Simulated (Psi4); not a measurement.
# CF (SMILES [C]F) at UMP3/cc-pVTZ

Aim: the vertical ionisation energy of CF at UMP3/cc-pVTZ, from 2 runs. 

The calculation is run with Psi4 1.11.

**1. The molecule**

The species is CF (2 atoms), meant as a doublet with charge 0. SMILES: `[C]F`. The coordinates come from a PBE0-D4/def2-TZVP relaxation.

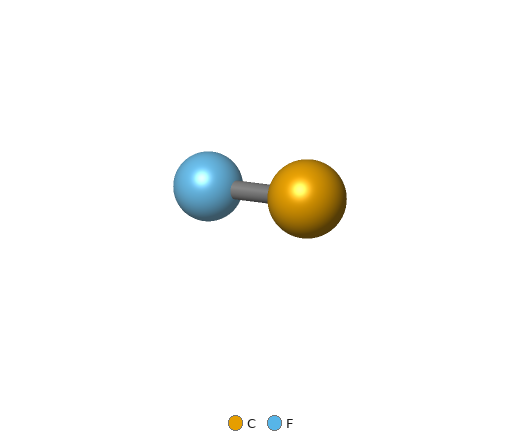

Viewed from a chosen angle; carbon amber, fluorine blue.

**2. The energy at UMP3/cc-pVTZ**

Input file run.py:

```python
import numpy as np
from ase.calculators.psi4 import Psi4
from ase import Atoms

mol = Atoms(['C', 'F'], positions=[
    [0.000000, 0.000000, 0.003080],
    [0.000000, 0.000000, 1.271320],
])
calc = Psi4(atoms=mol, method='mp3', basis='cc-pVTZ', memory='1600MB', num_threads=1, charge=0, multiplicity=2, label='cf', reference='uhf')
calc.psi4.set_options({'puream': True, 'e_convergence': 1e-09, 'd_convergence': 1e-08, 'scf_type': 'pk', 'num_frozen_docc': 2, 'maxiter': 100, 'mp_type': 'conv'})
mol.calc = calc

print(f'energy: {mol.get_potential_energy():.6f} eV')
```

Command:

```
$ python run.py
```

cf.dat:

```text
=> Loading Basis Set <=

    Name: CC-PVTZ
    Role: ORBITAL
    Keyword: BASIS

         ---------------------------------------------------------
                                   SCF
                              UHF Reference
                        1 Threads,   1525 MiB Core
         ---------------------------------------------------------

  ==> Geometry <==

    Molecular point group: c1
    Full point group: C_inf_v

    Geometry (in Angstrom), charge = 0, multiplicity = 2:

       Center              X                  Y                   Z               Mass
    ------------   -----------------  -----------------  -----------------  -----------------
         C            0.000000000000     0.000000000000    -0.777283097475    12.000000000000
         F            0.000000000000     0.000000000000     0.490956902525    18.998403162730

  Running in c1 symmetry.

  Rotational constants: A = ************  B =      1.42506  C =      1.42506 [cm^-1]
  Rotational constants: A = ************  B =  42722.36468  C =  42722.36468 [MHz]
  Nuclear repulsion =   22.531673323803066

  Charge       = 0
  Multiplicity = 2
  Electrons    = 15
  Nalpha       = 8
  Nbeta        = 7

  ==> Algorithm <==

  SCF Algorithm Type is PK.
  DIIS enabled.
  MOM disabled.
  Fractional occupation disabled.
  Guess Type is SAD.
  Energy threshold   = 1.00e-09
  Density threshold  = 1.00e-08
  Integral threshold = 1.00e-12

  ==> Primary Basis <==

  Basis Set: CC-PVTZ
    Blend: CC-PVTZ
    Number of shells: 20
    Number of basis functions: 60
    Number of Cartesian functions: 70
    Spherical Harmonics?: true
    Max angular momentum: 3

  ==> Integral Setup <==

  Using in-core PK algorithm.
   Calculation information:
      Number of atoms:                   2
      Number of AO shells:              20
      Number of primitives:             52
      Number of atomic orbitals:        70
      Number of basis functions:        60

      Integral cutoff                 1.00e-12
      Number of threads:                 1

  Performing in-core PK
  Using 3350730 doubles for integral storage.
  We computed 22155 shell quartets total.
  Whereas there are 22155 unique shell quartets.

  ==> DiskJK: Disk-Based J/K Matrices <==

    J tasked:                  Yes
    K tasked:                  Yes
    wK tasked:                  No
    Memory [MiB]:             1144
    Schwarz Cutoff:          1E-12

  Minimum eigenvalue in the overlap matrix is 6.0822414346E-03.
  Reciprocal condition number of the overlap matrix is 1.6131442362E-03.
    Using symmetric orthogonalization.

  ==> Pre-Iterations <==

  SCF Guess: Superposition of Atomic Densities via on-the-fly atomic UHF (no occupation information).

   -------------------------
    Irrep   Nso     Nmo
   -------------------------
     A         60      60
   -------------------------
    Total      60      60
   -------------------------

  ==> Iterations <==

                        Total Energy        Delta E     RMS |[F,P]|

   @UHF iter SAD:  -136.49827015332502   -1.36498e+02   0.00000e+00
   @UHF iter   1:  -137.19863541448061   -7.00365e-01   3.58560e-03 ADIIS/DIIS
   @UHF iter   2:  -137.22113260124121   -2.24972e-02   1.29298e-03 ADIIS/DIIS
   @UHF iter   3:  -137.22399653305121   -2.86393e-03   6.06163e-04 ADIIS/DIIS
   @UHF iter   4:  -137.22483534521186   -8.38812e-04   2.13595e-04 ADIIS/DIIS
   @UHF iter   5:  -137.22501264443832   -1.77299e-04   6.83683e-05 DIIS
   @UHF iter   6:  -137.22504067870153   -2.80343e-05   2.07926e-05 DIIS
   @UHF iter   7:  -137.22504296161836   -2.28292e-06   5.93260e-06 DIIS
   @UHF iter   8:  -137.22504316293450   -2.01316e-07   2.24765e-06 DIIS
   @UHF iter   9:  -137.22504319971992   -3.67854e-08   6.22609e-07 DIIS
   @UHF iter  10:  -137.22504320232628   -2.60636e-09   1.68508e-07 DIIS
   @UHF iter  11:  -137.22504320249161   -1.65329e-10   5.48634e-08 DIIS
   @UHF iter  12:  -137.22504320250820   -1.65983e-11   1.51274e-08 DIIS
   @UHF iter  13:  -137.22504320250940   -1.19371e-12   4.63974e-09 DIIS
  Energy and wave function converged.

  ==> Post-Iterations <==

   @Spin Contamination Metric:   1.189530958E-02
   @S^2 Expected:                7.500000000E-01
   @S^2 Observed:                7.618953096E-01
   @S   Expected:                5.000000000E-01
   @S   Observed:                5.000000000E-01

    Orbital Energies [Eh]
    ---------------------

    Alpha Occupied:

       1A    -26.392004     2A    -11.381459     3A     -1.730048
       4A     -0.943861     5A     -0.803576     6A     -0.747546
       7A     -0.599251     8A     -0.396258

    Alpha Virtual:

       9A      0.072592    10A      0.264550    11A      0.406030
      12A      0.456880    13A      0.461415    14A      0.618194
      15A      0.811930    16A      0.813413    17A      0.824935
      18A      0.936608    19A      0.955713    20A      1.028154
      21A      1.033093    22A      1.341449    23A      1.725530
      24A      2.161843    25A      2.161949    26A      2.202207
      27A      2.244534    28A      2.467339    29A      2.469249
      30A      2.492673    31A      2.775752    32A      2.913841
      33A      2.913845    34A      3.094546    35A      3.094562
      36A      3.232112    37A      3.232374    38A      3.326299
      39A      3.334056    40A      3.587435    41A      3.738747
      42A      3.755304    43A      3.761296    44A      4.985897
      45A      5.242171    46A      5.248685    47A      7.252363
      48A      7.309188    49A      7.309188    50A      7.433710
      51A      7.433766    52A      7.763617    53A      7.769821
      54A      8.081876    55A      8.843702    56A      8.843709
      57A      9.347341    58A      9.348330    59A      9.737281
      60A     11.751280

    Beta Occupied:

       1A    -26.385645     2A    -11.356426     3A     -1.712080
       4A     -0.902218     5A     -0.745643     6A     -0.731451
       7A     -0.524956

    Beta Virtual:

       8A      0.091967     9A      0.142390    10A      0.274159
      11A      0.475959    12A      0.481143    13A      0.519139
      14A      0.645960    15A      0.831864    16A      0.863687
      17A      0.867891    18A      0.956901    19A      0.975456
      20A      1.033793    21A      1.057972    22A      1.353821
      23A      1.729010    24A      2.170679    25A      2.170735
      26A      2.256613    27A      2.303360    28A      2.472574
      29A      2.505178    30A      2.510764    31A      2.793253
      32A      2.959744    33A      2.959797    34A      3.126510
      35A      3.126685    36A      3.299971    37A      3.300799
      38A      3.341164    39A      3.389110    40A      3.607294
      41A      3.750941    42A      3.758881    43A      3.789430
      44A      5.000021    45A      5.250440    46A      5.266102
      47A      7.262966    48A      7.314991    49A      7.314991
      50A      7.437867    51A      7.438048    52A      7.764368
      53A      7.778336    54A      8.087758    55A      8.857740
      56A      8.857753    57A      9.348261    58A      9.361919
      59A      9.742429    60A     11.759067

    Final Occupation by Irrep:
              A
    DOCC [     7 ]
    SOCC [     1 ]
    NA   [     8 ]
    NB   [     7 ]

  @UHF Final Energy:  -137.22504320250940

   => Energetics <=

    Nuclear Repulsion Energy =             22.5316733238030658
    One-Electron Energy =                -234.1610117593406812
    Two-Electron Energy =                  74.4042952330282219
    Total Energy =                       -137.2250432025093971

  UHF NO Occupations:
  HONO-2 :    6  A 1.9992993
  HONO-1 :    7  A 1.9949209
  HONO-0 :    8  A 1.0000000
  LUNO+0 :    9  A 0.0050791
  LUNO+1 :   10  A 0.0007007
  LUNO+2 :   11  A 0.0001020
  LUNO+3 :   12  A 0.0000604

Computation Completed

Properties will be evaluated at   0.000000,   0.000000,   0.000000 [a0]

Properties computed using the SCF density matrix

 Multipole Moments:

 ------------------------------------------------------------------------------------
     Multipole            Electronic (a.u.)      Nuclear  (a.u.)        Total (a.u.)
 ------------------------------------------------------------------------------------

 L = 1.  Multiply by 2.5417464519 to convert [e a0] to [Debye]
 Dipole X            :         -0.0000000            0.0000000           -0.0000000
 Dipole Y            :          0.0000000            0.0000000            0.0000000
 Dipole Z            :          0.6403753           -0.4631463            0.1772290
 Magnitude           :                                                    0.1772290

 ------------------------------------------------------------------------------------

	total time  =          0 seconds =       0.00 minutes
 MINTS: Wrapper to libmints.

   Calculation information:
      Number of threads:                 1
      Number of atoms:                   2
      Number of AO shells:              20
      Number of SO shells:              20
      Number of primitives:             52
      Number of atomic orbitals:        70
      Number of basis functions:        60

      Number of irreps:                  1
      Integral cutoff                 1.00e-12
      Number of functions per irrep: [  60 ]

 OEINTS: Overlap, kinetic, potential, dipole, and quadrupole integrals
         stored in file 35.

      Computing two-electron integrals...done
      Computed 335921 non-zero two-electron integrals.
        Stored in file 33.

  Module OCC Options:
  ----------------------------------------------------------------------------
  ACTIVE                        => (empty)
  BASIS_RELATIVISTIC            => (empty)
  BENCH                         => (empty)
  CACHELEVEL                    => (empty)
  CCL_ENERGY                    => (empty)
  CC_MAXITER                    => (empty)
  CC_TYPE                       => (empty)
  CEPA_OS_SCALE                 => (empty)
  CEPA_SOS_SCALE                => (empty)
  CEPA_SS_SCALE                 => (empty)
  CEPA_TYPE                     => (empty)
  CI_TYPE                       => (empty)
  CUBEPROP_BASIS_FUNCTIONS      => (empty)
  CUBEPROP_FILEPATH             => (empty)
  CUBEPROP_ISOCONTOUR_THRESHOLD => (empty)
  CUBEPROP_ORBITALS             => (empty)
  CUBEPROP_TASKS                => (empty)
  CUBIC_BASIS_TOLERANCE         => (empty)
  CUBIC_BLOCK_MAX_POINTS        => (empty)
  CUBIC_GRID_OVERAGE            => (empty)
  CUBIC_GRID_SPACING            => (empty)
  CUTOFF                        => (empty)
  DDX                           => (empty)
  DEBUG                         => (empty)
  DERTYPE                       => (empty)
  DF_BASIS_CC                   => (empty)
  DIE_IF_NOT_CONVERGED          => (empty)
  DIIS_MAX_VECS                 => (empty)
  DIIS_MIN_VECS                 => (empty)
  DKH_ORDER                     => (empty)
  DOCC                          => (empty)
  DO_DIIS                       => (empty)
  DO_LEVEL_SHIFT                => (empty)
  DO_SCS                        => (empty)
  DO_SOS                        => (empty)
  E3_SCALE                      => (empty)
  EA_POLES                      => (empty)
  EKT_EA                        => (empty)
  EKT_IP                        => (empty)
  EP_EA_POLES                   => (empty)
  EP_IP_POLES                   => (empty)
  EP_MAXITER                    => (empty)
  EXTERNAL_POTENTIAL_SYMMETRY   => (empty)
  E_CONVERGENCE                 => 1e-09           !
  FREEZE_CORE                   => (empty)
  FREEZE_CORE_POLICY            => (empty)
  FROZEN_DOCC                   => (empty)
  FROZEN_UOCC                   => (empty)
  INTEGRAL_PACKAGE              => (empty)
  IP_POLES                      => (empty)
  LEVEL_SHIFT                   => (empty)
  LITERAL_CFOUR                 => (empty)
  LS_THC_BASIS_TOLERANCE        => (empty)
  LS_THC_DF                     => (empty)
  LS_THC_PRUNING_SCHEME         => (empty)
  LS_THC_RADIAL_POINTS          => (empty)
  LS_THC_SPHERICAL_POINTS       => (empty)
  LS_THC_S_EPSILON              => (empty)
  LS_THC_WEIGHTS_TOLERANCE      => (empty)
  MAT_NUM_COLUMN_PRINT          => (empty)
  MAX_MOGRAD_CONVERGENCE        => (empty)
  MAX_RADIAL_MOMENT             => (empty)
  MBIS_D_CONVERGENCE            => (empty)
  MBIS_MAXITER                  => (empty)
  MBIS_PRUNING_SCHEME           => (empty)
  MBIS_RADIAL_POINTS            => (empty)
  MBIS_SPHERICAL_POINTS         => (empty)
  MOGRAD_DAMPING                => (empty)
  MOLDEN_WITH_VIRTUAL           => (empty)
  MO_MAXITER                    => (empty)
  MO_READ                       => (empty)
  MO_STEP_MAX                   => (empty)
  MO_WRITE                      => (empty)
  MP2_OS_SCALE                  => (empty)
  MP2_SOS_SCALE                 => (empty)
  MP2_SOS_SCALE2                => (empty)
  MP2_SS_SCALE                  => (empty)
  MP2_TYPE                      => (empty)
  MP_TYPE                       => CONV            !
  NAT_ORBS                      => (empty)
  NUM_FROZEN_DOCC               => 2               !
  NUM_FROZEN_UOCC               => (empty)
  NUM_GPUS                      => (empty)
  OCC_ORBS_PRINT                => (empty)
  OEPROP                        => (empty)
  OPT_METHOD                    => (empty)
  ORBITAL_OPTIMIZER_PACKAGE     => (empty)
  ORB_OPT                       => FALSE           !
  ORB_RESP_SOLVER               => (empty)
  ORTH_TYPE                     => (empty)
  OS_SCALE                      => (empty)
  PARENT_SYMMETRY               => (empty)
  PCG_BETA_TYPE                 => (empty)
  PCG_CONVERGENCE               => (empty)
  PCG_MAXITER                   => (empty)
  PCM                           => (empty)
  PE                            => (empty)
  PRINT                         => (empty)
  PRINT_NOONS                   => (empty)
  PROPERTIES                    => (empty)
  PROPERTIES_ORIGIN             => (empty)
  PUREAM                        => TRUE            !
  QC_MODULE                     => (empty)
  RAS1                          => (empty)
  RAS2                          => (empty)
  RAS3                          => (empty)
  RAS4                          => (empty)
  RELATIVISTIC                  => (empty)
  RELAXED                       => (empty)
  REMP_A                        => (empty)
  RESTRICTED_DOCC               => (empty)
  RESTRICTED_UOCC               => (empty)
  RMS_MOGRAD_CONVERGENCE        => (empty)
  R_CONVERGENCE                 => (empty)
  SCF_TYPE                      => PK              !
  SCREENING                     => (empty)
  SCS_TYPE                      => (empty)
  SOCC                          => (empty)
  SOS_TYPE                      => (empty)
  SPIN_SCALE_TYPE               => NONE            !
  SS_SCALE                      => (empty)
  SYMMETRIZE                    => (empty)
  TPDM_ABCD_TYPE                => (empty)
  WFN                           => (empty)
  WFN_TYPE                      => OMP3            !
  WRITER_FILE_LABEL             => (empty)
  ZORA_BASIS_TOLERANCE          => (empty)
  ZORA_NR_DEBUG                 => (empty)
  ZORA_PRUNING_SCHEME           => (empty)
  ZORA_RADIAL_POINTS            => (empty)
  ZORA_SPHERICAL_POINTS         => (empty)

 ==============================================================================
 ==============================================================================
 ==============================================================================

                             MP3

 ==============================================================================
 ==============================================================================
 ==============================================================================

	MO spaces per irreps...

	IRREP   FC   AOCC  BOCC  AVIR    BVIR  FV
	==========================================
	   A     2     6     5    52     53     0
	==========================================

	Computing MP2 energy using SCF MOs (Canonical MP2)...
	==============================================================================
	Nuclear Repulsion Energy (a.u.)    :    22.53167332380307
	SCF Energy (a.u.)                  :  -137.22504320250940
	REF Energy (a.u.)                  :  -137.22504320250940
	Alpha-Alpha Contribution (a.u.)    :    -0.04738809465077
	Alpha-Beta Contribution (a.u.)     :    -0.26314841498201
	Beta-Beta Contribution (a.u.)      :    -0.04154143645293
	Scaled_SS Correlation Energy (a.u.):    -0.02964317703457
	Scaled_OS Correlation Energy (a.u.):    -0.31577809797841
	SCS-MP2 Total Energy (a.u.)        :  -137.57046447752236
	SOS-MP2 Total Energy (a.u.)        :  -137.56713614198600
	SCSN-MP2 Total Energy (a.u.)       :  -137.38155917725192
	SCS-MP2-VDW Total Energy (a.u.)    :  -137.60633793923822
	SOS-PI-MP2 Total Energy (a.u.)     :  -137.59345098348422
	MP2 Correlation Energy (a.u.)      :    -0.35207794608571
	MP2 Total Energy (a.u.)            :  -137.57712114859510
	==============================================================================

	Computing MP3 energy using SCF MOs (Canonical MP3)...
	==============================================================================
	Nuclear Repulsion Energy (a.u.)    :    22.53167332380307
	SCF Energy (a.u.)                  :  -137.22504320250940
	REF Energy (a.u.)                  :  -137.22504320250940
	Alpha-Alpha Contribution (a.u.)    :    -0.04422924242595
	Alpha-Beta Contribution (a.u.)     :    -0.27640809558125
	Beta-Beta Contribution (a.u.)      :    -0.03741389606158
	MP2.5 Correlation Energy (a.u.)    :    -0.35506459007723
	MP2.5 Total Energy (a.u.)          :  -137.58010779258663
	SCS-MP3 Total Energy (a.u.)        :  -137.57195779951815
	3rd Order Energy (a.u.)            :    -0.00597328798307
	MP3 Correlation Energy (a.u.)      :    -0.35805123406877
	MP3 Total Energy (a.u.)            :  -137.58309443657816
	==============================================================================

	total time  =          3 seconds =       0.05 minutes
```

Standard output:

```text
energy: -3743.826693 eV
```

It took 4.8 s on 1 thread of AMD EPYC 9B14 (Zen 4), shared host; peak memory 0.37 GiB.

(Continued in part 2 of 2.)
